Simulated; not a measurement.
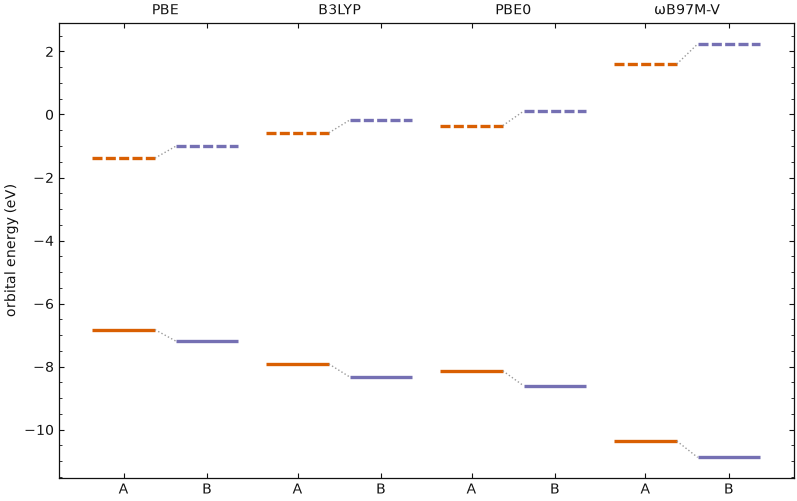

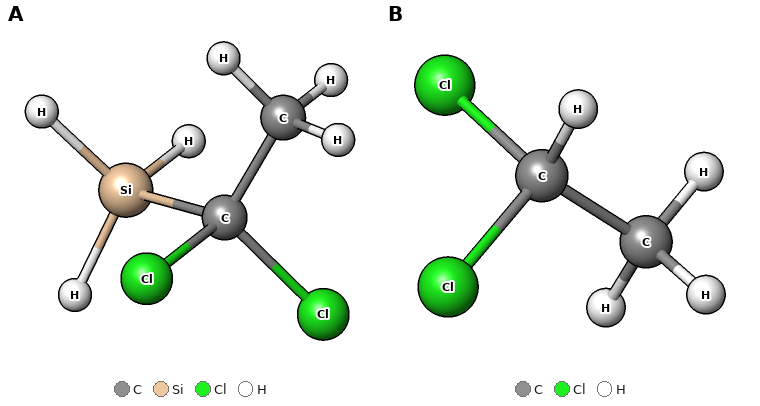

One change: A, C₂H₆Cl₂Si (SMILES CC([SiH3])(Cl)Cl), becomes B, C₂H₄Cl₂ (SMILES CC(Cl)Cl). SiH₃ on C is replaced by H. HOMO (solid) and LUMO (dashed) computed in def2-TZVPP at PBE0-D4/def2-TZVP geometries, both minima by their frequencies, gas phase. Empty levels above zero depend strongly on the basis.

**What does the change do to HOMO and LUMO?**

PBE: the HOMO falls by 0.36 eV, the LUMO rises by 0.38 eV, and the separation goes from 5.44 to 6.18 eV. B3LYP: the HOMO falls by 0.41 eV, the LUMO rises by 0.41 eV, and the separation goes from 7.34 to 8.16 eV. PBE0: the HOMO falls by 0.48 eV, the LUMO rises by 0.46 eV, and the separation goes from 7.78 to 8.72 eV. ωB97M-V: the HOMO falls by 0.52 eV, the LUMO rises by 0.64 eV, and the separation goes from 11.96 to 13.12 eV.

**Do the functionals agree on the effect?**

They agree on the direction for both levels; the HOMO shift lies between −0.52 and −0.36 eV and the LUMO shift between 0.38 and 0.64 eV, while the separations themselves differ by up to 6.9 eV between functionals.
